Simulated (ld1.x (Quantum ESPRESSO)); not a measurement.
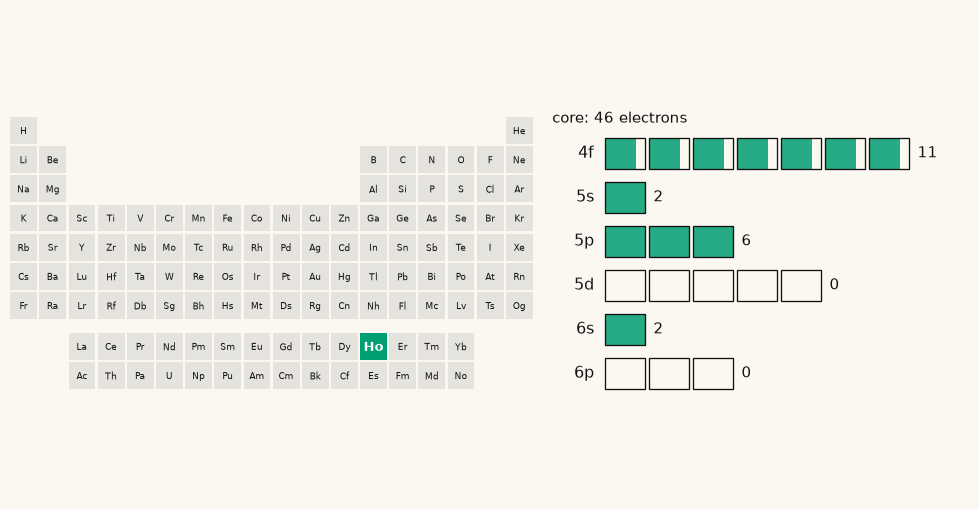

**Figure 1.** Left, the place of holmium in the periodic table; right, the valence shells of the reference configuration: a box for each of the 2l + 1 orbitals, shaded by the share of the shell that is filled, with the electron count at the right.

**Pseudopotential generation, with input and output: Ho**

- system: holmium (Ho, Z = 67), core [Kr] 4d10, reference valence 4f11 5s2 5p6 5d0 6s2 6p0, valence charge 21.
- method: TM potential, PW91, scalar-relativistic, made with ld1.x (Quantum ESPRESSO) 7.5

### Input file
```
 &input
   title='Ho', zed=67., rel=1, dft='PW91', iswitch=3,
   config='[Xe] 4f11 5d0 6s2 6p0',
   nld=4, rlderiv=2.75, eminld=-6.0, emaxld=5.0, deld=0.02
 /
 &inputp
   pseudotype=2, tm=.true., lloc=0,
   nlcc=.false.,
   file_pseudopw='Ho.UPF', file_wfcaegen='ae.wfc', file_wfcncgen='nc.wfc', file_beta='beta', file_chi='chi'
 /
4
5P  2  1   6.00   0.00  2.00  2.00  0.0
5D  3  2   0.00   0.00  2.55  2.55  0.0
4F  4  3  11.00   0.00  0.85  0.85  0.0
5S  1  0   2.00   0.00  1.40  1.40  0.0
 &test
   configts(1)='4f11 5s2 5p6 5d0 6s2 6p0'
 /
```

Hardware: 1 CPU thread, shared host.

Command:
```bash
ld1.x < Ho.in > Ho.out
```

### The program's output
```
     Program LD1 v.7.5
     --------------------------- All-electron run ----------------------------

     Ho
     scalar relativistic calculation

     atomic number is 67.00
     dft =PW91   lsd =0 sic =0 latt =0  beta=0.20 tr2=1.0E-14
     Exchange-correlation= PW91
                           (   1   4   2   2   0   0   0)
     mesh =1265 r(mesh) =  99.01857 a.u. xmin = -7.00 dx = 0.01250
     1 Ry =  13.60569312 eV, c = 137.03599908

     n l     nl                  e(Ry)          e(Ha)          e(eV)
     1 0     1S 1( 2.00)     -4079.6227     -2039.8114    -55506.0946
     2 0     2S 1( 2.00)      -682.3828      -341.1914     -9284.2910
     2 1     2P 1( 6.00)      -604.5117      -302.2558     -8224.8005
     3 0     3S 1( 2.00)      -152.4028       -76.2014     -2073.5462
     3 1     3P 1( 6.00)      -128.6111       -64.3056     -1749.8436
     4 0     4S 1( 2.00)       -30.0993       -15.0496      -409.5218
     4 1     4P 1( 6.00)       -22.2709       -11.1354      -303.0108
     3 2     3D 1(10.00)       -98.4338       -49.2169     -1339.2595
     5 0     5S 1( 2.00)        -3.7068        -1.8534       -50.4335
     5 1     5P 1( 6.00)        -1.9048        -0.9524       -25.9156
     4 2     4D 1(10.00)       -11.7006        -5.8503      -159.1948
     4 3     4F 1(11.00)        -0.2353        -0.1176        -3.2009
     5 2     5D 1( 0.00)        -0.0799        -0.0399        -1.0866
     6 0     6S 1( 2.00)        -0.2812        -0.1406        -3.8263
     6 1     6P 1( 0.00)        -0.0867        -0.0434        -1.1797

     final scf error:  4.5E-15 reached in  41 iterations

     Etot =  -25235.510852 Ry,  -12617.755426 Ha, -343346.616456 eV

     Ekin =   27294.910208 Ry,   13647.455104 Ha,  371366.172107 eV
     Encl =  -61844.327742 Ry,  -30922.163871 Ha, -841434.944652 eV
     Eh   =    9857.231968 Ry,    4928.615984 Ha,  134114.473200 eV
     Exc  =    -543.325286 Ry,    -271.662643 Ha,   -7392.317111 eV

     normalization and overlap integrals

     s(1S/1S) =  1.000000  <r> =   0.0207  <r2> =    0.0006  r(max) =   0.0132
     s(2S/2S) =  1.000000  <r> =   0.0881  <r2> =    0.0092  r(max) =   0.0749
     s(2P/2P) =  1.000000  <r> =   0.0781  <r2> =    0.0074  r(max) =   0.0605
     s(3S/3S) =  1.000000  <r> =   0.2298  <r2> =    0.0604  r(max) =   0.2113
     s(3P/3P) =  1.000000  <r> =   0.2289  <r2> =    0.0607  r(max) =   0.2086
     s(4S/4S) =  1.000000  <r> =   0.5188  <r2> =    0.3038  r(max) =   0.4821
     s(4P/4P) =  1.000000  <r> =   0.5501  <r2> =    0.3443  r(max) =   0.5068
     s(3D/3D) =  1.000000  <r> =   0.2078  <r2> =    0.0507  r(max) =   0.1687
     s(5S/5S) =  1.000000  <r> =   1.2765  <r2> =    1.8370  r(max) =   1.1278
     s(5P/5P) =  1.000000  <r> =   1.5215  <r2> =    2.6436  r(max) =   1.2941
     s(4D/4D) =  1.000000  <r> =   0.5964  <r2> =    0.4131  r(max) =   0.5196
     s(4F/4F) =  1.000001  <r> =   0.8558  <r2> =    1.0307  r(max) =   0.5261
     s(5D/5D) =  1.000000  <r> =   3.5913  <r2> =   16.9152  r(max) =   2.1071
     s(6S/6S) =  1.000000  <r> =   4.0571  <r2> =   18.8139  r(max) =   3.4308
     s(6P/6P) =  1.000000  <r> =   5.9612  <r2> =   41.0997  r(max) =   4.7484

     ------------------------ End of All-electron run ------------------------

     --------------------- Generating NC pseudopotential ---------------------

      Generating local pot.: lloc=0, matching radius rcloc =   1.4000

      Wfc   5P  rcut= 2.004  Using Troullier-Martins method

      Wfc   5D  rcut= 2.574  Using Troullier-Martins method

      Wfc   4F  rcut= 0.857  Using Troullier-Martins method

     ------------------- End of pseudopotential generation -------------------

     --------------------------- All-electron run ----------------------------

     Ho
     scalar relativistic calculation

     atomic number is 67.00
     dft =PW91   lsd =0 sic =0 latt =0  beta=0.20 tr2=1.0E-14
     Exchange-correlation= PW91
                           (   1   4   2   2   0   0   0)
     mesh =1265 r(mesh) =  99.01857 a.u. xmin = -7.00 dx = 0.01250
     1 Ry =  13.60569312 eV, c = 137.03599908

     n l     nl                  e(Ry)          e(Ha)          e(eV)
     1 0     1S 1( 2.00)     -4079.6227     -2039.8114    -55506.0946
     2 0     2S 1( 2.00)      -682.3828      -341.1914     -9284.2910
     2 1     2P 1( 6.00)      -604.5117      -302.2558     -8224.8005
     3 0     3S 1( 2.00)      -152.4028       -76.2014     -2073.5462
     3 1     3P 1( 6.00)      -128.6111       -64.3056     -1749.8436
     4 0     4S 1( 2.00)       -30.0993       -15.0496      -409.5218
     4 1     4P 1( 6.00)       -22.2709       -11.1354      -303.0108
     3 2     3D 1(10.00)       -98.4338       -49.2169     -1339.2595
     5 0     5S 1( 2.00)        -3.7068        -1.8534       -50.4335
     5 1     5P 1( 6.00)        -1.9048        -0.9524       -25.9156
     4 2     4D 1(10.00)       -11.7006        -5.8503      -159.1948
     4 3     4F 1(11.00)        -0.2353        -0.1176        -3.2009
     5 2     5D 1( 0.00)        -0.0799        -0.0399        -1.0866
     6 0     6S 1( 2.00)        -0.2812        -0.1406        -3.8263
     6 1     6P 1( 0.00)        -0.0867        -0.0434        -1.1797

     final scf error:  4.5E-15 reached in  41 iterations

     Etot =  -25235.510852 Ry,  -12617.755426 Ha, -343346.616456 eV

     Ekin =   27294.910208 Ry,   13647.455104 Ha,  371366.172107 eV
     Encl =  -61844.327742 Ry,  -30922.163871 Ha, -841434.944652 eV
     Eh   =    9857.231968 Ry,    4928.615984 Ha,  134114.473200 eV
     Exc  =    -543.325286 Ry,    -271.662643 Ha,   -7392.317111 eV

     normalization and overlap integrals

     s(1S/1S) =  1.000000  <r> =   0.0207  <r2> =    0.0006  r(max) =   0.0132
     s(2S/2S) =  1.000000  <r> =   0.0881  <r2> =    0.0092  r(max) =   0.0749
     s(2P/2P) =  1.000000  <r> =   0.0781  <r2> =    0.0074  r(max) =   0.0605
     s(3S/3S) =  1.000000  <r> =   0.2298  <r2> =    0.0604  r(max) =   0.2113
     s(3P/3P) =  1.000000  <r> =   0.2289  <r2> =    0.0607  r(max) =   0.2086
     s(4S/4S) =  1.000000  <r> =   0.5188  <r2> =    0.3038  r(max) =   0.4821
     s(4P/4P) =  1.000000  <r> =   0.5501  <r2> =    0.3443  r(max) =   0.5068
     s(3D/3D) =  1.000000  <r> =   0.2078  <r2> =    0.0507  r(max) =   0.1687
     s(5S/5S) =  1.000000  <r> =   1.2765  <r2> =    1.8370  r(max) =   1.1278
     s(5P/5P) =  1.000000  <r> =   1.5215  <r2> =    2.6436  r(max) =   1.2941
     s(4D/4D) =  1.000000  <r> =   0.5964  <r2> =    0.4131  r(max) =   0.5196
     s(4F/4F) =  1.000001  <r> =   0.8558  <r2> =    1.0307  r(max) =   0.5261
     s(5D/5D) =  1.000000  <r> =   3.5913  <r2> =   16.9152  r(max) =   2.1071
     s(6S/6S) =  1.000000  <r> =   4.0571  <r2> =   18.8139  r(max) =   3.4308
     s(6P/6P) =  1.000000  <r> =   5.9612  <r2> =   41.0997  r(max) =   4.7484

     ------------------------ End of All-electron run ------------------------

     Computing logarithmic derivative in   2.75682
     Message from routine run_pseudo:
     Warning: convergence not achieved
     Computing logarithmic derivative in   2.75682
     Computing the partial wave expansion
       no projector for channel:   0
     R is outside the sphere for l=    1 j= 0.00
     R is outside the sphere for l=    2 j= 0.00
     R is outside the sphere for l=    3 j= 0.00

     ---------------------- Testing the pseudopotential ----------------------

     Ho
     scalar relativistic calculation

     atomic number is 67.00   valence charge is 21.00
     dft =PW91   lsd =0 sic =0 latt =0  beta=0.20 tr2=1.0E-14
     mesh =1265 r(mesh) =  99.01857 xmin = -7.00 dx = 0.01250

     n l     nl             e AE (Ry)        e PS (Ry)    De AE-PS (Ry)
     4 3     4F   1(11.00)       -0.23526       -0.23506       -0.00021
     1 0     5S   1( 2.00)       -3.70680       -3.70683        0.00003
     2 1     5P   1( 6.00)       -1.90476       -1.90477        0.00000
     3 2     5D   1( 0.00)       -0.07987       -0.07987       -0.00000
     2 0     6S   1( 2.00)       -0.28123       -0.28544        0.00421
     3 1     6P   1( 0.00)       -0.08671       -0.08743        0.00073

     eps = 3.6E-09  iter =201

     Etot =  -25235.510852 Ry,  -12617.755426 Ha, -343346.616456 eV
     Etotps =  -335.734777 Ry,    -167.867388 Ha,   -4567.904346 eV

     Ekin =     450.735635 Ry,     225.367818 Ha,    6132.570730 eV
     Encl =    -657.998236 Ry,    -328.999118 Ha,   -8952.522078 eV
     Ehrt =     323.783892 Ry,     161.891946 Ha,    4405.304273 eV
     Ecxc =     -33.249201 Ry,     -16.624600 Ha,    -452.378420 eV
     Epseu=    -419.006867 Ry,    -209.503434 Ha,   -5700.878850 eV

     ---------------------- End of pseudopotential test ----------------------
```

### What the run reported

- outcome: not converged
- wall time: 1.1 s

### What went wrong

The pseudo-atom did not reach self-consistency.
